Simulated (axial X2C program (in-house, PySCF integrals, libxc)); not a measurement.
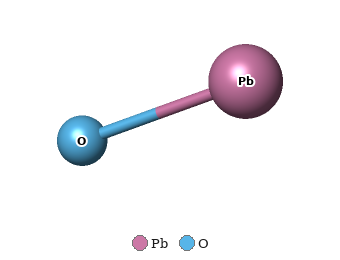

*The molecule at the reference distance of 2.076 Å.*

## PbO⁺: relativistic diatomic calculation

System: PbO⁺, single determinant with Ω = 3/2.
Method: PBE0, two-component X2C with atomic mean-field Coulomb and Gaunt terms, Pb dyall-cv3z, O dyall-av3z (cores contracted) (axial X2C program (in-house, PySCF integrals, libxc)).

Input:
```
{"zs": [82, 8], "q": 1, "bas": ["dyall-cv3z", "dyall-av3z"], "levels": ["PBE0", "HF", "TPSS"], "cc": true, "r0": 1.92, "thr": -1.0, "nmax": 90, "npts": 10, "nst": 2, "ntry": 6}
```

The line is the task of a batch: nuclear charges, charge, bases, the levels to run, a first guess of the distance and further settings. This report covers PBE0 with spin-orbit coupling. The log is that of the reference distance 2.076 Å, started from orbitals converged before.

The run was one of a batch that the task file lists, launched with:
```bash
python <driver script> task.json out
```

The program's output:
```
two-component X2C + atomic mean field  PBE0
basis functions 216  fitting functions 1142  grid points 5079
iter        total energy     max residual
   1     -20966.941332094     2.00e-05
   2     -20966.941332094     2.99e-06
converged
one-electron -28968.22765922  Coulomb 8257.48459297  exact exchange -99.25149309  xc functional -303.96491047  nuclear repulsion 167.21592021  atomic mean-field constant -20.19778250
```

The points of the curve:

| R (Å) | E (hartree) | dipole (D; origin at the first atom, positive when the second is positive) | highest filled (eV) | lowest empty (eV) |
| --- | --- | --- | --- | --- |
| 1.951 | −20966.936150 | −1.21 | −14.96 | −11.24 |
| 2.014 | −20966.940385 | −1.44 | −14.67 | −10.95 |
| 2.076 | −20966.941332 | −1.65 | −14.36 | −10.68 |
| 2.149 | −20966.939381 | −1.87 | −14.01 | −10.40 |
| 2.221 | −20966.935115 | −2.04 | −13.69 | −10.15 |

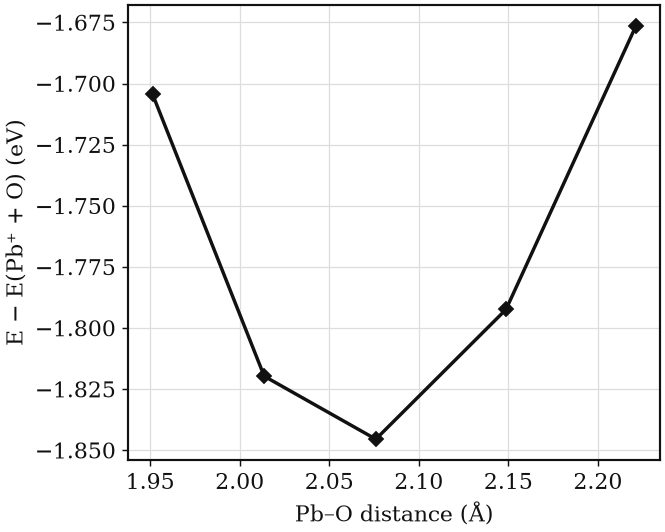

*Energy at 5 bond lengths, for one set of occupations held fixed; the line joins the points.*

A polynomial of degree 3 through 5 points gives rₑ = 2.066 Å, ωₑ = 572.9 cm⁻¹ and Bₑ = 0.2659 cm⁻¹. The minimum lies 1.85 eV below Pb⁺ + O, each computed as one determinant at the same level.

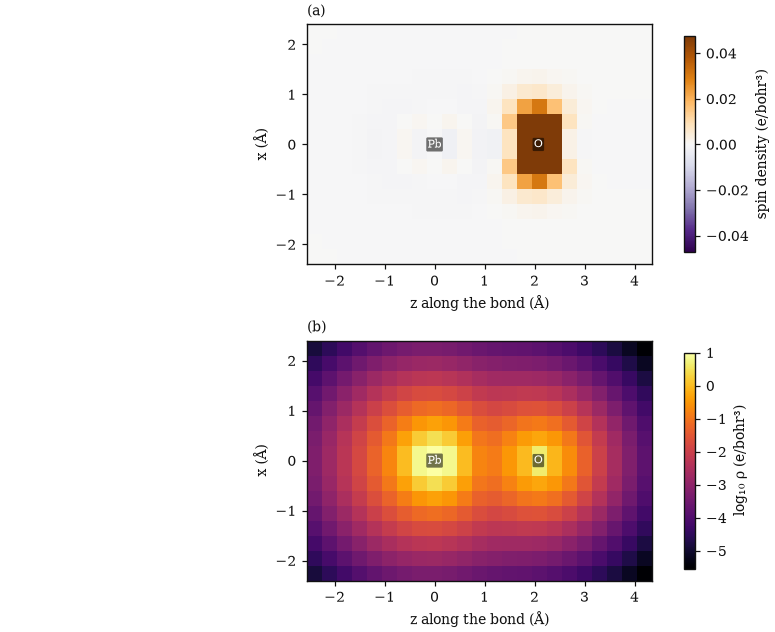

*(a) spin density; (b) electron density on a logarithmic scale, in a plane that holds the axis, at 2.08 Å, on points 0.3 Å apart (one half computed, the other mirrored); the structure near the nuclei is finer than these points.*

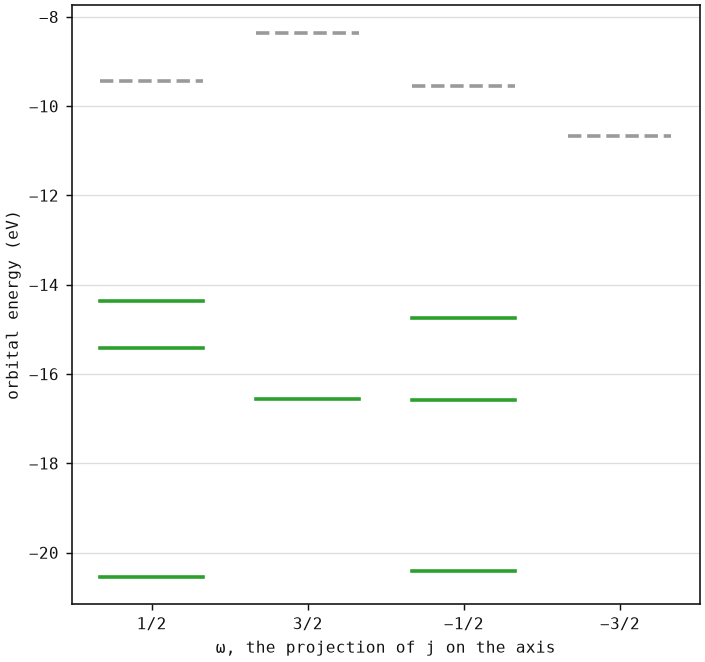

*Orbital energies near the frontier at 2.08 Å, filled (solid) and empty (dashed).*

The highest filled spinor (1/2; 83 % O p, 13 % Pb p) lies at −14.36 eV, the lowest empty one (−3/2; 74 % O p, 22 % Pb p) at −10.68 eV.

Key numbers:

- outcome: converged
- bond length rₑ: 2.066 Å
- ωₑ: 572.9 cm⁻¹
- energy at the minimum: −20966.94136 hartree
- depth below the fragments: 1.85 eV
- hardware: 1 thread of AMD EPYC (Zen 3), 24 GiB of memory available, shared host
- wall time: 16 s
- peak memory: 0.64 GiB

Remarks:

To bear in mind: 5 of the 10 points asked for were kept.
